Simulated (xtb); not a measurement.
# Geometry relaxation, with input and output: C₂H₇Si₂ (part 3 of 3)

The same run, continued: C₂H₇Si₂, multiplicity 2; GFN1-xTB (xtb 6.7.1). 

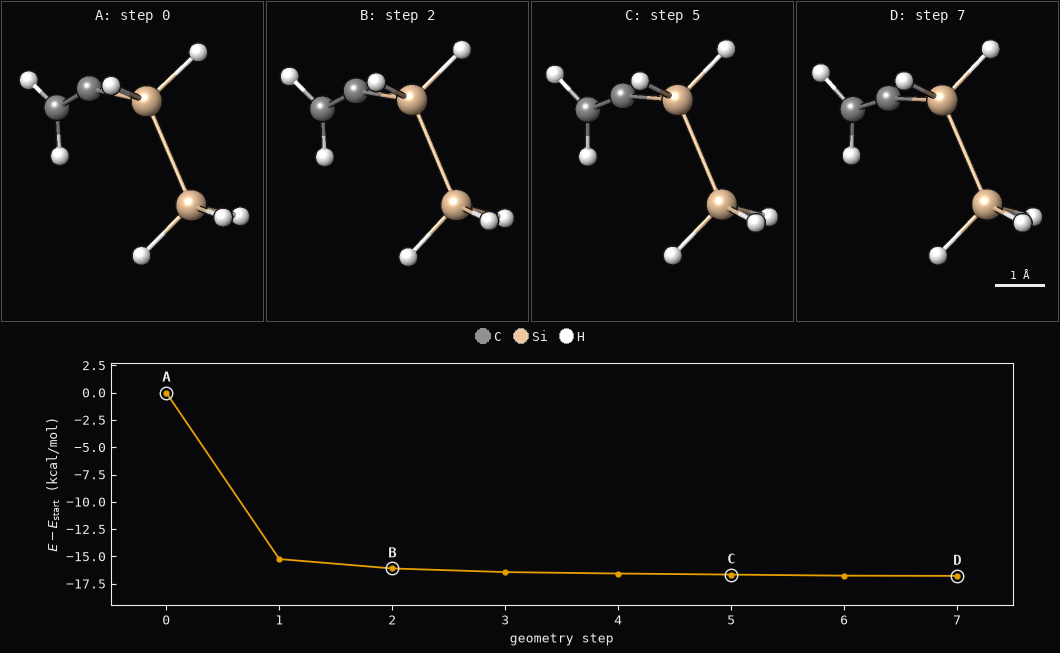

*Frames of the relaxation (ball-and-stick view, seen at a tilt) above the curves, on which the letters mark them (steps are counted from 0).*

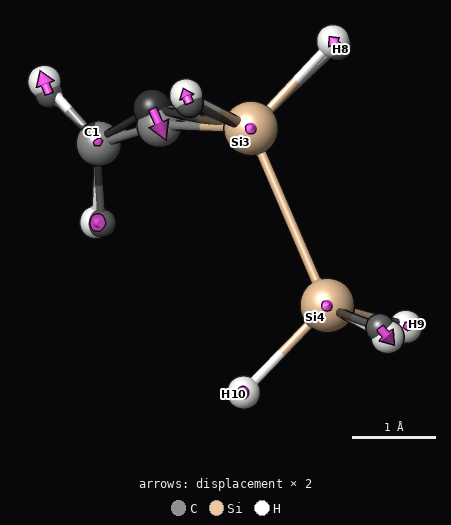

*Start (faint) and end (solid) with the displacements as pink arrows, magnified 2 times (ball-and-stick view, seen at a tilt). The two geometries are laid on each other by the best rigid fit.*

The atom that moves furthest after the best rigid fit is C2 (0.22 Å). Largest moves by element: C 0.22 Å, H 0.16 Å, Si 0.06 Å. Among the contacts that change: C1–H6 0.922 → 1.088 Å, C2–Si3 1.823 → 1.800 Å, Si3–H7 1.471 → 1.460 Å, C1–C2 1.295 → 1.306 Å. Among the angles that change: C1–C2–Si3 153.0° → 168.3°, C2–Si3–Si4 115.4° → 108.0°, Si3–Si4–H11 112.5° → 118.8°. Over 7 geometry steps the energy falls by 16.8 kcal/mol. (Atoms are counted from 1 in the order of the input.)

The run was set up as follows.

The input (mol.sdf):
```

     RDKit          3D

 11 10  0  0  0  0  0  0  0  0999 V2000
   -1.0636    2.3314   -0.3329 C   0  0  0  0  0  3  0  0  0  0  0  0
   -0.0216    1.6232   -0.6336 C   0  0  0  0  0  2  0  0  0  0  0  0
    0.9728    0.0965   -0.5877 Si  0  0  0  0  0  4  0  0  0  0  0  0
    0.0526   -1.6575    0.6392 Si  0  0  0  0  0  4  0  0  0  0  0  0
   -1.9029    1.9735    0.2626 H   0  0  0  0  0  0  0  0  0  0  0  0
   -1.1605    3.2029   -0.6181 H   0  0  0  0  0  0  0  0  0  0  0  0
    2.2804    0.4769   -0.0317 H   0  0  0  0  0  0  0  0  0  0  0  0
    1.1737   -0.3054   -1.9882 H   0  0  0  0  0  0  0  0  0  0  0  0
   -1.0619   -2.2915   -0.0700 H   0  0  0  0  0  0  0  0  0  0  0  0
   -0.4689   -1.1987    1.9291 H   0  0  0  0  0  0  0  0  0  0  0  0
    1.0289   -2.7131    0.9279 H   0  0  0  0  0  0  0  0  0  0  0  0
  2  1  1  0
  3  2  1  0
  4  3  1  0
  5  1  1  0
  6  1  1  0
  7  3  1  0
  8  3  1  0
  9  4  1  0
 10  4  1  0
 11  4  1  0
M  RAD  2   1   2   2   3
M  END
$$$$
```

File xcontrol:
```
$opt
   maxdispl=0.3
$scc
   broydamp=1.0
$end
```

Command:
```bash
xtb -o sloppy --dipole -u 1 --gfn 1 --input xcontrol -P 1 -- mol.sdf > out.txt 2> xtb.err
```

Key numbers:

- outcome: converged
- electrons treated: 23
- total energy: −11.598510 hartree
- dispersion energy: −0.003784 hartree
- basis functions: 42
- dipole moment: 0.95 D
- hardware: 1 thread of AMD EPYC (Zen 3), 192 GiB of memory available, shared host
- peak memory: 0.069 GiB

Remarks:

Settings noted for this run: method = gfn1-xtb; task = optimise; x = {"max_displacement": 0.3, "broyden_damping": 1.0}; geo = {"stretch": [5, 0, 0.85]}; partner = stretched; opt_level = sloppy.

Timing: the xtb run behind this (11 atoms in its input) took 0.15 s (wall time) on one thread of AMD EPYC 7R43 (Zen 3). The machine was shared, so the time is rough.
